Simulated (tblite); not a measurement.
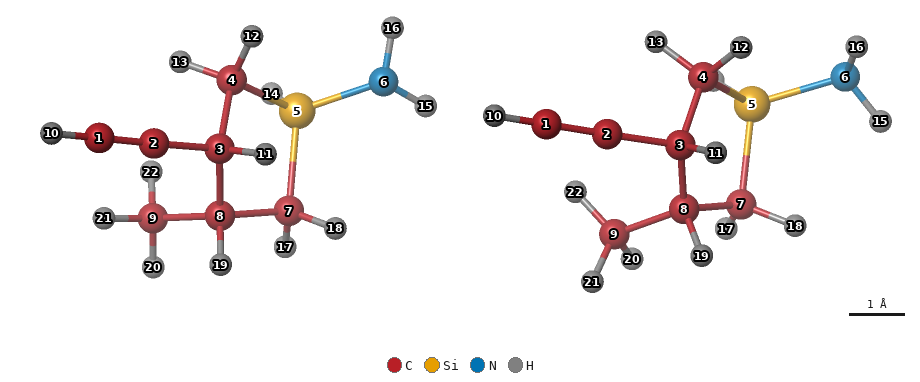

Two geometries of C7H13NSi, drawn at one scale. One is the start of a relaxation, the other its converged end. The picture is a ball-and-stick view, seen at a tilt.

These are results of tblite, GFN2-xTB geometry optimisation, gas phase, not measurements. 

### Which geometry has the lower energy?

The left one is the relaxed one. Over 112 geometry steps the energy falls by 30.0 kcal/mol. The atom that moves furthest after the best rigid fit is H21 (1.30 Å). Largest moves by element: H 1.30 Å, C 0.60 Å, N 0.41 Å, Si 0.16 Å. Among the contacts that change: C3–C8 1.453 → 1.543 Å, Si5–N6 1.794 → 1.728 Å, C4–Si5 1.836 → 1.900 Å, C3–C4 1.482 → 1.539 Å. Bond angles that change, for instance: Si5–C7–H17 107.4° → 114.9°, Si5–N6–H16 110.4° → 117.9°, C3–C8–C7 113.7° → 106.8°. Among other motions, torsion angles change about C8–C9 by about 40°, C3–C8 by about 30°, C3–C4 by about 25°.

The GFN2-xTB geometry optimisation behind this (22 atoms in its input) took 0.84 s (wall time) on one thread of Arm Neoverse V2, with a peak memory of 0.18 GiB. The host was shared, so the time is rough.
